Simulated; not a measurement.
A series of calculations on C2H2ClSi

### Relaxation

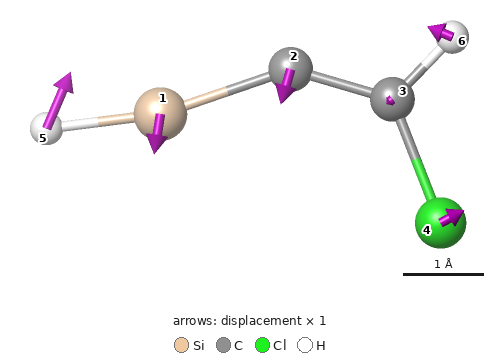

This is a relaxation of C₂H₂ClSi (charge +1). The starting structure is drawn; purple arrows show the displacements, at their true length. The two geometries are superimposed by the best rigid fit.

Style: ball-and-stick. Shown face on.

The run was meant to prepare an end point of a later path (hydrogen shift) calculation, from a guessed geometry; whether the relaxed structure still is that end point isn't judged here.

All numbers below come from RKS PBE0/def2-SVP.

Input
```yaml
crystal:
  periodic: [false, false, false]
  atoms:
    - { symbol: Si, position_ang: [-0.64069, 1.25237, -1.00422] }
    - { symbol: C, position_ang: [0.36233, 0.38674, 0.11871] }
    - { symbol: C, position_ang: [0.54629, -0.78638, 0.74537] }
    - { symbol: Cl, position_ang: [-0.39277, -2.17675, 0.63667] }
    - { symbol: H, position_ang: [-1.2773, 2.19402, -1.90684] }
    - { symbol: H, position_ang: [1.40214, -0.87, 1.4103] }
total_charge: 1
basis:
  gaussian: { orbitals: def2-SVP }
hamiltonian:
  xc: pbe0
relax:
  f_tol: 0.02
  max_steps: 50
```

Launched with:
```bash
dft run input.yaml --threads 1 --pin off --max-ram 2048MiB --backend cpu --events-out ev --progress --plain --runs-dir out
```

Atoms of which element are displaced furthest, and by how much?

Hydrogen: up to 0.78 Å, against 0.52 Å for silicon.

What did the optimiser do to the structure, and how much energy did it gain?

After 10 accepted moves (12 points after the start) the energy has fallen by 13.5 kcal/mol. The largest force component goes from 2.5 to 0.0089 eV/Å. The line search rejected the trial steps at points 3, 8 of the run, counted from 0. H5 moves most after the best rigid fit: 0.78 Å. Largest moves by element: H 0.78 Å, Si 0.52 Å, C 0.46 Å, Cl 0.34 Å. Among the contacts that change: Si1–H5 1.451 → 1.494 Å, Si1–C2 1.737 → 1.715 Å, C3–H6 1.087 → 1.105 Å, C3–Cl4 1.681 → 1.672 Å. Among the angles between lasting bonds that change: C2–Si1–H5 168.2° → 113.8°, Si1–C2–C3 144.7° → 158.8°. The run took 23 s on 1 thread of Intel(R) Xeon(R) 6975P-C (Granite Rapids) (shared host), peak memory 0.16 GiB.

### Relaxation

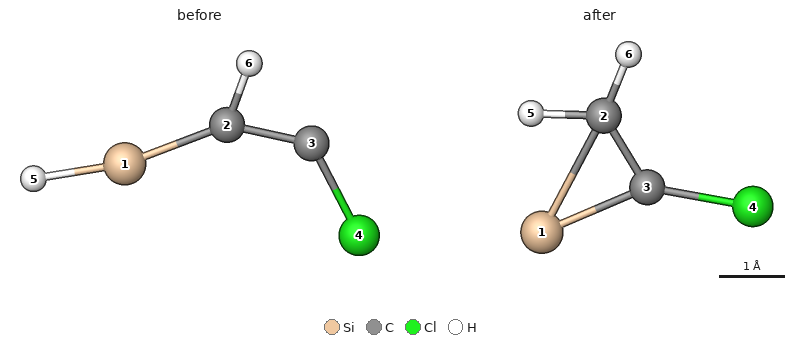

The structure of C$_{2}$H$_{2}$ClSi (charge +1) before (left) and after (right) a relaxation, at one scale.

Style: ball-and-stick. Shown at a tilt.

The run was meant to prepare an end point of a later path (hydrogen shift) calculation, from a guessed geometry; whether the relaxed structure still is that end point isn't judged here.

These are results of RKS PBE0/def2-SVP, not measurements.

Input
```yaml
crystal:
  periodic: [false, false, false]
  atoms:
    - { symbol: Si, position_ang: [-0.64069, 1.25237, -1.00422] }
    - { symbol: C, position_ang: [0.36233, 0.38674, 0.11871] }
    - { symbol: C, position_ang: [0.54629, -0.78638, 0.74537] }
    - { symbol: Cl, position_ang: [-0.39277, -2.17675, 0.63667] }
    - { symbol: H, position_ang: [-1.2773, 2.19402, -1.90684] }
    - { symbol: H, position_ang: [1.25473, 0.67662, 0.67341] }
total_charge: 1
basis:
  gaussian: { orbitals: def2-SVP }
hamiltonian:
  xc: pbe0
relax:
  f_tol: 0.02
  max_steps: 50
```

Command:
```bash
dft run input.yaml --threads 1 --pin off --max-ram 2048MiB --backend cpu --events-out ev --progress --plain --runs-dir out
```

**Describe what moved and what it gained.**

H5 moves most after the best rigid fit: 1.89 Å. By element the largest moves are H 1.89 Å, C 1.25 Å, Si 1.16 Å, Cl 0.49 Å. Some distances before and after: C2–H5 3.171 → 1.132 Å, Si1–C3 2.937 → 1.822 Å, Si1–H5 1.451 → 1.979 Å, Si1–C2 1.737 → 2.189 Å. New bonds form: C2–H5 (3.17 → 1.13 Å), Si1–C3 (2.94 → 1.82 Å). Bonds break: Si1–H5 (1.45 → 1.98 Å). Bond angles that change, for instance: Si1–C2–C3 144.7° → 56.1°, C3–C2–H6 83.3° → 129.5°, Si1–C2–H6 132.0° → 174.4°. Among other motions, torsion angles change about C2–C3 by about 180°. The energy falls by 479.0 kJ/mol in 22 accepted moves (24 points after the start). Largest force component: 2.2 eV/Å at the start, 0.019 eV/Å at the end. The line search rejected the trial steps at points 6, 20 of the run, counted from 0.

### Path

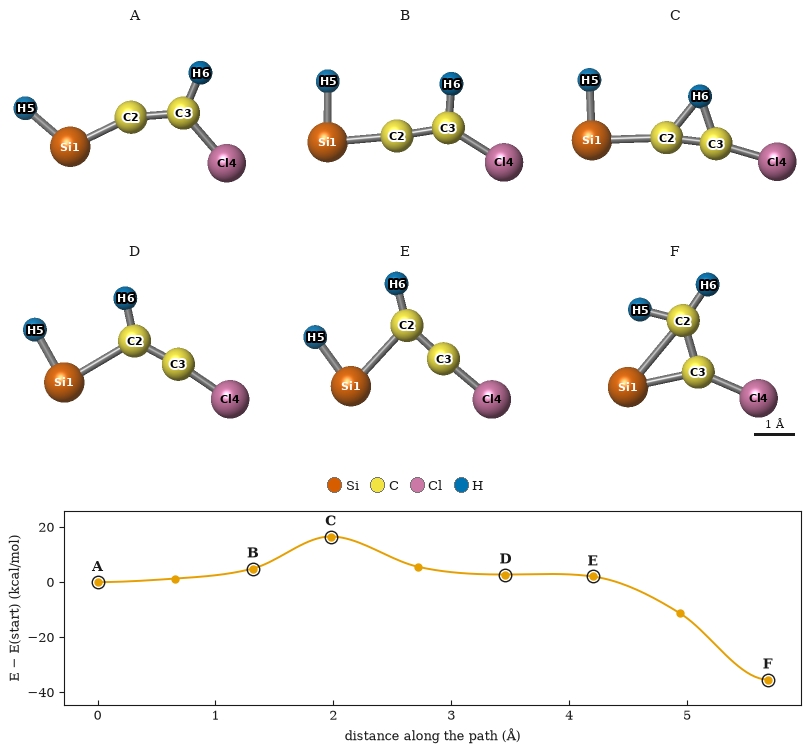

A search for the minimum-energy path of C2H2ClSi (charge +1) by the nudged elastic band. Images are numbered from 0 (start) to 8 (end). Frames A to F are images 0, 2, 3, 5, 6, 8. A ball-and-stick model, seen face on.

All numbers below come from RKS PBE0/def2-SVP.

The input:
```yaml
crystal:
  periodic: [false, false, false]
  atoms:
    - { symbol: Si, position_ang: [-1.053996, 0.992262, -1.20578] }
    - { symbol: C, position_ang: [-0.008831, 0.207715, -0.094618] }
    - { symbol: C, position_ang: [0.47953, -0.760747, 0.682807] }
    - { symbol: Cl, position_ang: [-0.154149, -2.296934, 0.872012] }
    - { symbol: H, position_ang: [-0.655191, 2.39755, -1.518688] }
    - { symbol: H, position_ang: [1.392637, -0.539846, 1.264257] }
total_charge: 1
basis:
  gaussian: { orbitals: def2-SVP }
hamiltonian:
  xc: pbe0
neb:
  order_check: false
  images: 7
  f_tol: 0.05
  max_iterations: 60
  final_atoms:
    - { symbol: Si, position_ang: [-1.33584487, 0.39288652, -1.15659737] }
    - { symbol: C, position_ang: [0.4327682, 0.43725533, 0.13269104] }
    - { symbol: C, position_ang: [-0.37617299, -0.64003383, -0.0023903] }
    - { symbol: Cl, position_ang: [-0.27343965, -2.14017187, 0.71653785] }
    - { symbol: H, position_ang: [0.21596496, 1.38974936, -0.4389167] }
    - { symbol: H, position_ang: [1.33672435, 0.56031449, 0.74866547] }
  initial_path:
    images:
      - { positions_ang: [[-1.053996, 0.992262, -1.20578], [-0.008831, 0.207715, -0.094618], [0.47953, -0.760747, 0.682807], [-0.154149, -2.296934, 0.872012], [-0.655191, 2.39755, -1.518688], [1.392637, -0.539846, 1.264257]] }
      - { positions_ang: [[-0.92780352, 1.03183352, -1.12736767], [0.08499403, 0.19773865, -0.01876177], [0.47388039, -0.83132119, 0.70757362], [-0.25791437, -2.31280931, 0.80055759], [-0.76633924, 2.34168355, -1.57941352], [1.39318271, -0.42712522, 1.21740176]] }
      - { positions_ang: [[-0.80161103, 1.07140504, -1.04895534], [0.17881906, 0.18776229, 0.05709445], [0.46823078, -0.90189538, 0.73234024], [-0.36167973, -2.32868463, 0.72910318], [-0.87748749, 2.28581711, -1.64013904], [1.39372842, -0.31440443, 1.17054652]] }
      - { positions_ang: [[-0.67541855, 1.11097656, -0.97054301], [0.27264409, 0.17778594, 0.13295068], [0.46258117, -0.97246957, 0.75710685], [-0.4654451, -2.34455994, 0.65764877], [-0.98863573, 2.22995066, -1.70086457], [1.39427412, -0.20168365, 1.12369128]] }
      - { positions_ang: [[-0.54922606, 1.15054808, -0.89213068], [0.36646912, 0.16780959, 0.2088069], [0.45693156, -1.04304376, 0.78187347], [-0.56921047, -2.36043525, 0.58619436], [-1.09978398, 2.17408421, -1.76159009], [1.39481983, -0.08896286, 1.07683604]] }
      - { positions_ang: [[-0.74588076, 0.96113269, -0.95824735], [0.38304389, 0.23517102, 0.18977794], [0.24865542, -0.94229128, 0.58580753], [-0.49526776, -2.30536941, 0.61878023], [-0.77084674, 1.9780005, -1.43092174], [1.38029596, 0.07335648, 0.9947934]] }
      - { positions_ang: [[-0.94253546, 0.7717173, -1.02436403], [0.39961866, 0.30253246, 0.17074897], [0.04037928, -0.8415388, 0.38974158], [-0.42132506, -2.25030356, 0.65136611], [-0.44190951, 1.78191678, -1.10025339], [1.36577209, 0.23567581, 0.91275075]] }
      - { positions_ang: [[-1.13919016, 0.58230191, -1.0904807], [0.41619343, 0.36989389, 0.15172001], [-0.16789686, -0.74078631, 0.19367564], [-0.34738235, -2.19523772, 0.68395198], [-0.11297228, 1.58583307, -0.76958504], [1.35124822, 0.39799515, 0.83070811]] }
      - { positions_ang: [[-1.33584487, 0.39288652, -1.15659737], [0.4327682, 0.43725533, 0.13269104], [-0.37617299, -0.64003383, -0.0023903], [-0.27343965, -2.14017187, 0.71653785], [0.21596496, 1.38974936, -0.4389167], [1.33672435, 0.56031449, 0.74866547]] }
```

Run as
```bash
dft run input.yaml --threads 1 --pin off --max-ram 2048MiB --backend cpu --events-out ev --progress --plain --runs-dir out
```

Read off the barrier and say what moves.

Answer. The energy climbs by 16.6 kcal/mol to image 3 and then falls by 51.9 kcal/mol, so the end point sits at −35.4 kcal/mol. Breaking: C3–H6 (1.10 → 1.26 at the top → 2.22 Å), Si1–H5 (1.49 → 1.52 at the top → 1.98 Å). Forming: C2–H5 (2.69 → 2.44 at the top → 1.13 Å), C2–H6 (2.09 → 1.34 at the top → 1.10 Å), Si1–C3 (3.00 → 3.15 at the top → 1.82 Å). The band converged in 27 iterations, with a climbing image at the top.

Cost: 4.6 min on 1 thread of Intel(R) Xeon(R) 6975P-C (Granite Rapids), with other jobs on the host, peak memory 0.16 GiB.
